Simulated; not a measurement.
## Two runs on GeClF

System: GeClF, SMILES [F][Ge][Cl].
Method of run 1: RKS wB97M-V/def2-SVP.

The geometry comes from this level: PBE0-D4/def2-TZVP. Text and figures count atoms from 1; the logs count them from 0 in places.

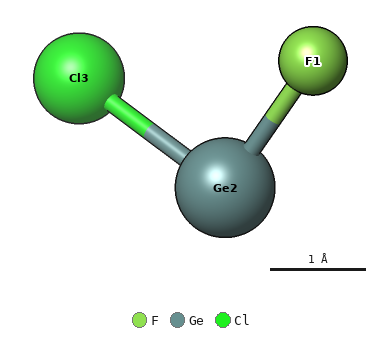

Fig. 1: The structure (ball-and-stick view, seen at a tilt; atoms are numbered from 1 in the order of the input). Sticks mark near contacts.

## Input file, run 1
```yaml
crystal:
  periodic: [false, false, false]
  atoms:
    - {symbol: F, position_ang: [0.110373, 1.418718, 0.206154]}
    - {symbol: Ge, position_ang: [-0.762828, 0.035595, -0.410334]}
    - {symbol: Cl, position_ang: [0.641555, -1.519113, 0.190980]}
basis:
  gaussian: {orbitals: def2-SVP}
hamiltonian: {xc: {name: wB97M-V}}
output: {orbitals: {seedname: orbitals}}
```

Hardware: 2 CPU threads, shared host.

## Output (run 1)
```
Functional definition: wB97M-V
  parameter omega = 0.3/bohr
  parameter cx = 0.15
  parameter cx01 = 1.007
  parameter cx10 = 0.259
  parameter css00 = 0.443
  parameter css04 = -1.437
  parameter css10 = -4.535
  parameter css20 = -3.390
  parameter css43 = 4.278
  parameter cos00 = 1.000
  parameter cos10 = 1.358
  parameter cos20 = 2.924
  parameter cos21 = -8.812
  parameter cos60 = -1.390
  parameter cos61 = 9.142
  parameter b = 6.0
  parameter c = 0.01
  gx(w, u) = 1 - cx + cx01*u + cx10*w
  gss(w, u) = css00 + css04*u^4 + css10*w + css20*w^2 + css43*w^4*u^3
  gos(w, u) = cos00 + cos10*w + (cos20 + cos21*u)*w^2 + (cos60 + cos61*u)*w^6
  exchange = spin_sum(e_x_unif_sr(omega)*gx(b97_w, b97_u_x)) + cx*exact_x_sr(omega) + exact_x_lr(omega)
  correlation = spin_sum(e_c_pw_mod_same_spin*gss(b97_w, b97_u_same))
      + integral(e_c_pw_mod_opposite_spin*gos(b97_w_opposite, b97_u_opposite)) + vv10(b, c)
600 factors; integrals over basis functions are off by at most 5.8e-4 eV
134 factors; integrals over basis functions are off by at most 9.8e-6 eV
mean field evaluation 1: about -71739.8845 eV, gradient 3.6e1 eV
mean field evaluation 2: about -71738.7625 eV, gradient 4.9e1 eV
mean field evaluation 4: about -71742.3879 eV, gradient 1.1e0 eV
mean field evaluation 8: about -71742.4141 eV, gradient 2.6e-2 eV
mean field evaluation 16: about -71742.4141 eV, gradient 8.1e-5 eV
mean field -71742.41410027 eV, -2636.4850894300 hartree, gradient 8.1e-5 eV, S^2 0.000000; 0 other end points of the search recorded, 0 dependent functions left out
reference -71742.41412849 eV, -2636.4850904671 hartree; 29, 29 occupied and 35, 35 virtual orbitals, 600 factors
Total energy: -71742.41412849 eV, -2636.4850904671 hartree
```

Run 2 used a changed input.

## The two runs side by side

| quantity | run 1 | run 2 |
| --- | --- | --- |
| outcome | converged | converged |
| total energy (hartree) | −2636.485090 | −2637.097721 |
| HOMO (eV) | −10.39 | −10.63 |
| LUMO (eV) | −0.67 | −0.96 |
| basis functions | 64 | 216 |
| wall time (shared host) | 3.6 s | 13 s |

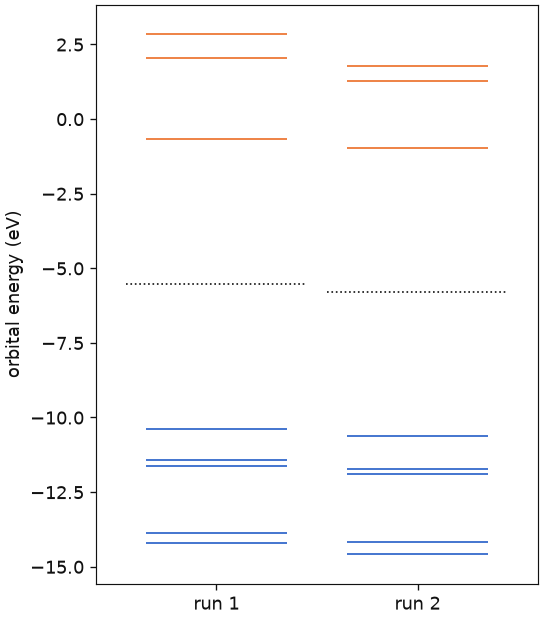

Fig. 2: The five highest filled and three lowest empty orbital energies of the two runs; the dotted lines part filled from empty levels. The HOMO–LUMO gap is 9.71 eV in run 1 and 9.68 eV in run 2.

Which change of the input explains these differences?

The change (lines with − go, lines with + come):
```diff
-  gaussian: {orbitals: def2-SVP}
+  gaussian: {orbitals: "def2-QZVPP.json"}
```

The total energy of run 2 is 384.4 kcal/mol lower, which measures the change of settings and not a stability. The HOMO goes from −10.39 to −10.63 eV. The LUMO goes from −0.67 to −0.96 eV. The basis functions go from 64 to 216.

## Output (run 2)
```
Functional definition: wB97M-V
  parameter omega = 0.3/bohr
  parameter cx = 0.15
  parameter cx01 = 1.007
  parameter cx10 = 0.259
  parameter css00 = 0.443
  parameter css04 = -1.437
  parameter css10 = -4.535
  parameter css20 = -3.390
  parameter css43 = 4.278
  parameter cos00 = 1.000
  parameter cos10 = 1.358
  parameter cos20 = 2.924
  parameter cos21 = -8.812
  parameter cos60 = -1.390
  parameter cos61 = 9.142
  parameter b = 6.0
  parameter c = 0.01
  gx(w, u) = 1 - cx + cx01*u + cx10*w
  gss(w, u) = css00 + css04*u^4 + css10*w + css20*w^2 + css43*w^4*u^3
  gos(w, u) = cos00 + cos10*w + (cos20 + cos21*u)*w^2 + (cos60 + cos61*u)*w^6
  exchange = spin_sum(e_x_unif_sr(omega)*gx(b97_w, b97_u_x)) + cx*exact_x_sr(omega) + exact_x_lr(omega)
  correlation = spin_sum(e_c_pw_mod_same_spin*gss(b97_w, b97_u_same))
      + integral(e_c_pw_mod_opposite_spin*gos(b97_w_opposite, b97_u_opposite)) + vv10(b, c)
1073 factors; their error is unknown
148 factors; integrals over basis functions are off by at most 1.1e-4 eV
mean field evaluation 1: about -71756.2967 eV, gradient 4.0e1 eV
mean field evaluation 2: about -71754.4912 eV, gradient 5.9e1 eV
mean field evaluation 4: about -71758.9898 eV, gradient 1.7e0 eV
mean field evaluation 8: about -71759.0846 eV, gradient 3.1e-1 eV
mean field evaluation 16: about -71759.0846 eV, gradient 3.7e-5 eV
mean field -71759.08461206 eV, -2637.0977194387 hartree, gradient 3.7e-5 eV, S^2 0.000000; 0 other end points of the search recorded, 0 dependent functions left out
reference -71759.08464928 eV, -2637.0977208064 hartree; 29, 29 occupied and 187, 187 virtual orbitals, 1073 factors
Total energy: -71759.08464928 eV, -2637.0977208064 hartree
```
